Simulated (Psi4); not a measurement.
TiH₂SCl₂O: single-point calculation

- system: TiH₂SCl₂O, SMILES [OH][Ti]([SH])([Cl])[Cl]
- method: r2SCAN/cc-pVTZ, RKS (Psi4 1.11)

The geometry comes from this level: PBE0-D4/def2-TZVP.

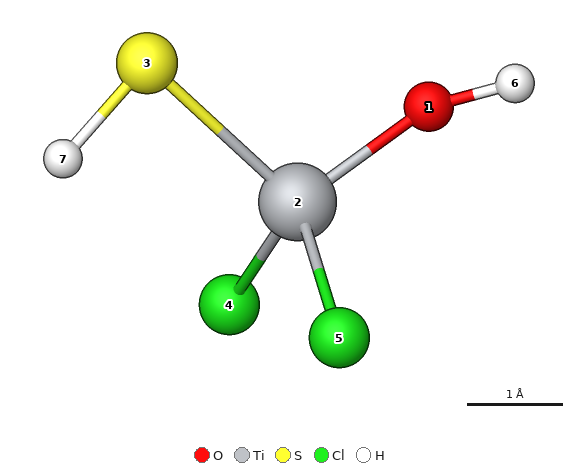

Fig. 1: The input geometry (ball-and-stick view, seen at a tilt; atoms are numbered from 1 in the order of the input). Sticks mark near contacts.

### The input (calc.py)
```python
import psi4

psi4.set_memory('1600 MB')
psi4.set_num_threads(1)
psi4.set_output_file('cl2h2osti.out', False)

mol = psi4.geometry("""
0 1
O     -1.377300     0.558700     0.862300
Ti    -0.135200     0.038500    -0.245900
S      1.377700    -1.025800     1.066100
Cl    -0.905600    -1.341600    -1.764100
Cl     0.823000     1.739800    -1.232100
H     -1.863900     1.272300     1.275800
H      2.142400    -1.309900    -0.007900
units angstrom
symmetry c1
""")

psi4.set_options({
    'basis': 'cc-pVTZ',
    'scf_type': 'df',
    'level_shift': 0.5,
})

e = psi4.energy("r2scan")
print(f'total energy {e:.8f} hartree = {e * 27.211386:.5f} eV')
for k, v in sorted(psi4.core.scalar_variables().items()):
    print(f'{k:45s} {v:18.10f}')
```

Hardware: 1 thread of AMD EPYC (Zen 3), 16 GiB of memory available, shared host.

Command:
```bash
python calc.py
```

### Output
```
Psi4 1.11 release

   => Loading Basis Set <=

    Name: CC-PVTZ
    Role: ORBITAL
    Keyword: BASIS

         ---------------------------------------------------------
                                   SCF
                              RKS Reference
                        1 Threads,   1525 MiB Core
         ---------------------------------------------------------

  ==> Geometry <==

    Molecular point group: c1
    Full point group: C1

    Geometry (in Angstrom), charge = 0, multiplicity = 1:

       Center              X                  Y                   Z               Mass
    ------------   -----------------  -----------------  -----------------  -----------------
         O           -1.454311670037     0.607118277561     1.263855390565    15.994914619570
         TI          -0.212211670037     0.086918277561     0.155655390565    47.947941980000
         S            1.300688329963    -0.977381722439     1.467655390565    31.972071174400
         CL          -0.982611670037    -1.293181722439    -1.362544609435    34.968852682000
         CL           0.745988329963     1.788218277561    -0.830544609435    34.968852682000
         H           -1.940911670037     1.320718277561     1.677355390565     1.007825032230
         H            2.065388329963    -1.261481722439     0.393655390565     1.007825032230

  Running in c1 symmetry.

  Rotational constants: A =      0.05200  B =      0.05164  C =      0.03760 [cm^-1]
  Rotational constants: A =   1558.83142  B =   1548.26255  C =   1127.26015 [MHz]
  Nuclear repulsion =  535.950539082534760

  Charge       = 0
  Multiplicity = 1
  Electrons    = 82
  Nalpha       = 41
  Nbeta        = 41

  ==> Algorithm <==

  SCF Algorithm Type is DF.
  DIIS enabled.
  MOM disabled.
  Fractional occupation disabled.
  Guess Type is SAD.
  Energy threshold   = 1.00e-06
  Density threshold  = 1.00e-06
  Integral threshold = 1.00e-12

  ==> Primary Basis <==

  Basis Set: CC-PVTZ
    Blend: CC-PVTZ
    Number of shells: 78
    Number of basis functions: 228
    Number of Cartesian functions: 266
    Spherical Harmonics?: true
    Max angular momentum: 4

  ==> DFT Potential <==

   => LibXC <=

    Version 7.1.2

   => Composite Functional: R2SCAN <=

    r2SCAN Meta-GGA XC Functional  (0.1021/acs.jpclett.0c02405)

    Deriv               =              1
    GGA                 =           TRUE
    Meta                =           TRUE

    Exchange Hybrid     =          FALSE
    MP2 Hybrid          =          FALSE

   => Exchange Functionals <=

    1.0000   XC_MGGA_X_R2SCAN

   => Correlation Functionals <=

    1.0000   XC_MGGA_C_R2SCAN

   => LibXC Density Thresholds  <==

    XC_MGGA_C_R2SCAN:  1.00E-15
    XC_MGGA_X_R2SCAN:  1.00E-11

   => Molecular Quadrature <=

    Radial Scheme          =       TREUTLER
    Pruning Scheme         =           NONE
    Nuclear Scheme         =       TREUTLER

    Blocking Scheme        =         OCTREE
    BS radius alpha        =              1
    Pruning alpha          =              1
    Radial Points          =             75
    Spherical Points       =            302
    Total Points           =         152378
    Total Blocks           =           1219
    Max Points             =            256
    Max Functions          =            228
    Weights Tolerance      =       1.00E-15

   => Loading Basis Set <=

    Name: (CC-PVTZ AUX)
    Role: JKFIT
    Keyword: DF_BASIS_SCF

  ==> Integral Setup <==

  DFHelper Memory: AOs need 0.313 GiB; user supplied 0.313 GiB.
  SCF_SUBTYPE=INCORE selected. In-core MEM_DF algorithm will be used.
  Using in-core AOs.

  ==> MemDFJK: Density-Fitted J/K Matrices <==

    J tasked:                   Yes
    K tasked:                    No
    wK tasked:                   No
    Memory [MiB]:               320
    Algorithm:                 Core
    Schwarz Cutoff:           1E-12
    Mask sparsity (%):       1.0349
    Fitting Condition:        1E-10

   => Auxiliary Basis Set <=

  Basis Set: (CC-PVTZ AUX)
    Blend: CC-PVTZ-JKFIT + DEF2-UNIVERSAL-JKFIT
    Number of shells: 214
    Number of basis functions: 766
    Number of Cartesian functions: 978
    Spherical Harmonics?: true
    Max angular momentum: 6

  Cached 33.4% of DFT collocation blocks in 0.635 [GiB].

  Minimum eigenvalue in the overlap matrix is 4.8702040358E-05.
  Reciprocal condition number of the overlap matrix is 8.5146720147E-06.
    Using symmetric orthogonalization.

  ==> Pre-Iterations <==

  SCF Guess: Superposition of Atomic Densities via on-the-fly atomic UHF (no occupation information).

   -------------------------
    Irrep   Nso     Nmo
   -------------------------
     A        228     228
   -------------------------
    Total     228     228
   -------------------------

  ==> Iterations <==

                           Total Energy        Delta E     RMS |[F,P]|

   @DF-RKS iter SAD: -2244.02391339652786   -2.24402e+03   0.00000e+00
   @DF-RKS iter   1: -2244.24064785714972   -2.16734e-01   4.65094e-03 ADIIS/DIIS
   @DF-RKS iter   2: -2242.22470654396784    2.01594e+00   9.59187e-03 ADIIS/DIIS
   @DF-RKS iter   3: -2244.62490159282879   -2.40020e+00   1.66992e-03 ADIIS/DIIS
   @DF-RKS iter   4: -2244.66160014155184   -3.66985e-02   1.31387e-03 ADIIS/DIIS
   @DF-RKS iter   5: -2244.65557801553132    6.02213e-03   1.36547e-03 ADIIS/DIIS
   @DF-RKS iter   6: -2244.69839557452451   -4.28176e-02   3.34692e-04 ADIIS/DIIS
   @DF-RKS iter   7: -2244.70101329006820   -2.61772e-03   9.19080e-05 DIIS
   @DF-RKS iter   8: -2244.70123219402058   -2.18904e-04   3.20596e-05 DIIS
   @DF-RKS iter   9: -2244.70125846548171   -2.62715e-05   6.35830e-06 DIIS
   @DF-RKS iter  10: -2244.70125936116801   -8.95686e-07   1.23471e-06 DIIS
   @DF-RKS iter  11: -2244.70125939700392   -3.58359e-08   4.35041e-07 DIIS
  Energy and wave function converged.

  ==> Post-Iterations <==

   Electrons on quadrature grid:
      Ntotal   =   82.0000070083 ; deviation = 7.008e-06

    Orbital Energies [Eh]
    ---------------------

    Doubly Occupied:

       1A   -178.520235     2A   -101.220107     3A   -101.215144
       4A    -88.571872     5A    -19.833696     6A    -19.006892
       7A    -16.531068     8A    -16.529583     9A    -16.529098
      10A     -9.373660    11A     -9.368703    12A     -7.866466
      13A     -7.113650    14A     -7.112059    15A     -7.111988
      16A     -7.108788    17A     -7.107156    18A     -7.106881
      19A     -5.812169    20A     -5.807530    21A     -5.806492
      22A     -2.383163    23A     -1.509727    24A     -1.498830
      25A     -1.496408    26A     -0.979814    27A     -0.774807
      28A     -0.767663    29A     -0.692584    30A     -0.512773
      31A     -0.399242    32A     -0.367102    33A     -0.359966
      34A     -0.355152    35A     -0.347224    36A     -0.331450
      37A     -0.321982    38A     -0.315897    39A     -0.302433
      40A     -0.300913    41A     -0.260242

    Virtual:

      42A     -0.139200    43A     -0.135802    44A     -0.110370
      45A     -0.108582    46A     -0.096651    47A     -0.016468
      48A      0.009631    49A      0.036919    50A      0.048147
      51A      0.055576    52A      0.098683    53A      0.112506
      54A      0.116108    55A      0.126672    56A      0.135214
      57A      0.139362    58A      0.145826    59A      0.160203
      60A      0.164989    61A      0.186119    62A      0.224680
      63A      0.256109    64A      0.284737    65A      0.290128
      66A      0.309162    67A      0.331278    68A      0.333036
      69A      0.339320    70A      0.365726    71A      0.371973
      72A      0.377655    73A      0.385784    74A      0.400789
      75A      0.404152    76A      0.412676    77A      0.427826
      78A      0.441995    79A      0.452768    80A      0.479937
      81A      0.488301    82A      0.501800    83A      0.509249
      84A      0.527318    85A      0.561231    86A      0.572866
      87A      0.593182    88A      0.620167    89A      0.631613
      90A      0.639917    91A      0.653880    92A      0.663075
      93A      0.666380    94A      0.693879    95A      0.728050
      96A      0.737314    97A      0.751362    98A      0.782348
      99A      0.858169   100A      0.902301   101A      0.912947
     102A      0.930183   103A      0.957576   104A      0.998393
     105A      1.043190   106A      1.059483   107A      1.075072
     108A      1.110383   109A      1.120823   110A      1.245608
     111A      1.265466   112A      1.303153   113A      1.332959
     114A      1.341968   115A      1.377209   116A      1.525743
     117A      1.544632   118A      1.564934   119A      1.581472
     120A      1.605801   121A      1.622882   122A      1.628697
     123A      1.659852   124A      1.703423   125A      1.715712
     126A      1.723633   127A      1.774129   128A      1.785561
     129A      1.801691   130A      1.857057   131A      1.884144
     132A      1.903659   133A      1.912435   134A      1.922977
     135A      1.926568   136A      1.937725   137A      1.952641
     138A      1.988615   139A      1.993367   140A      1.994869
     141A      2.008301   142A      2.012548   143A      2.037942
     144A      2.054594   145A      2.078648   146A      2.088765
     147A      2.092190   148A      2.094038   149A      2.102487
     150A      2.106923   151A      2.110801   152A      2.121935
     153A      2.134149   154A      2.201737   155A      2.204625
     156A      2.237015   157A      2.263077   158A      2.288605
     159A      2.293327   160A      2.321232   161A      2.332220
     162A      2.367988   163A      2.374214   164A      2.381226
     165A      2.396792   166A      2.401401   167A      2.427495
     168A      2.477933   169A      2.482662   170A      2.521132
     171A      2.551220   172A      2.584717   173A      2.687177
     174A      2.770005   175A      2.914337   176A      3.001492
     177A      3.120927   178A      3.143041   179A      3.172130
     180A      3.201832   181A      3.225215   182A      3.306974
     183A      3.354631   184A      3.384002   185A      3.400544
     186A      3.437077   187A      3.444555   188A      3.478177
     189A      3.558258   190A      3.589251   191A      3.635764
     192A      3.637934   193A      3.672608   194A      3.719115
     195A      3.730791   196A      3.740780   197A      3.835171
     198A      3.868147   199A      3.949355   200A      3.963523
     201A      4.006112   202A      4.022071   203A      4.039374
     204A      4.132330   205A      4.145330   206A      4.237829
     207A      4.359448   208A      4.378828   209A      4.517475
     210A      4.685360   211A      4.779375   212A      5.199632
     213A      5.212334   214A      5.230316   215A      5.257291
     216A      5.313898   217A      5.663555   218A      5.692661
     219A      5.714106   220A      6.385777   221A      6.444984
     222A      6.749224   223A      6.764510   224A      6.784252
     225A      6.883958   226A      7.209674   227A      7.555828
     228A     12.062165

    Final Occupation by Irrep:
              A
    DOCC [    41 ]
    NA   [    41 ]
    NB   [    41 ]

  @DF-RKS Final Energy: -2244.70125939700392

   => Energetics <=

    Nuclear Repulsion Energy =            535.9505390825347604
    One-Electron Energy =               -4159.0178462082976694
    Two-Electron Energy =                1511.8545829551942461
    DFT Exchange-Correlation Energy =    -133.4885352264354879
    Empirical Dispersion Energy =           0.0000000000000000
    VV10 Nonlocal Energy =                  0.0000000000000000
    Total Energy =                      -2244.7012593970039234

Computation Completed

Properties will be evaluated at   0.000000,   0.000000,   0.000000 [a0]

Properties computed using the SCF density matrix

 Multipole Moments:

 ------------------------------------------------------------------------------------
     Multipole            Electronic (a.u.)      Nuclear  (a.u.)        Total (a.u.)
 ------------------------------------------------------------------------------------

 L = 1.  Multiply by 2.5417464519 to convert [e a0] to [Debye]
 Dipole X            :         -1.4837358            1.1522474           -0.3314885
 Dipole Y            :          1.1983605           -0.7447434            0.4536171
 Dipole Z            :         -2.8881199            3.4133027            0.5251829
 Magnitude           :                                                    0.7690709

 ------------------------------------------------------------------------------------

	total time  =         64 seconds =       1.07 minutes
```

### Standard output
```
total energy -2244.70125940 hartree = -61081.43242 eV
CURRENT ENERGY                                  -2244.7012593970
CURRENT REFERENCE ENERGY                        -2244.7012593970
DD SOLVATION ENERGY                                 0.0000000000
DFT FUNCTIONAL TOTAL ENERGY                     -2244.7012593970
DFT TOTAL ENERGY                                -2244.7012593970
DFT VV10 ENERGY                                     0.0000000000
DFT XC ENERGY                                    -133.4885352264
GRID ELECTRONS ALPHA                               41.0000035041
GRID ELECTRONS BETA                                41.0000035041
GRID ELECTRONS TOTAL                               82.0000070083
NUCLEAR REPULSION ENERGY                          535.9505390825
ONE-ELECTRON ENERGY                             -4159.0178462083
PCM POLARIZATION ENERGY                             0.0000000000
PE ENERGY                                           0.0000000000
SCF ITERATION ENERGY                            -2244.7012593970
SCF ITERATIONS                                     11.0000000000
SCF TOTAL ENERGY                                -2244.7012593970
TWO-ELECTRON ENERGY                              1511.8545829552
XC GRID RADIAL POINTS                              75.0000000000
XC GRID SPHERICAL POINTS                          302.0000000000
XC GRID TOTAL POINTS                           152378.0000000000
```

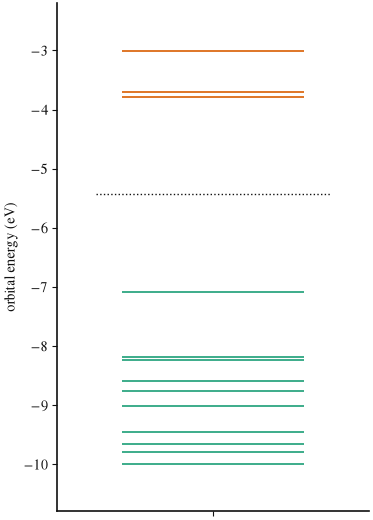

Fig. 2: Orbital energies near the frontier; the dotted line parts filled from empty levels, and levels within 0.02 eV of each other stand side by side. Highest filled −7.08 eV, lowest empty −3.79 eV, 3.29 eV apart.

### Summary

```json
{"quantity": "outcome", "value": "converged"}
{"quantity": "total energy", "value": "−2244.701259 hartree"}
{"quantity": "basis functions", "value": "228"}
{"quantity": "HOMO", "value": "−7.08 eV"}
{"quantity": "LUMO", "value": "−3.79 eV"}
{"quantity": "dipole moment", "value": "1.95 D"}
{"quantity": "wall time", "value": "66 s"}
{"quantity": "peak memory", "value": "1.7 GiB"}
```
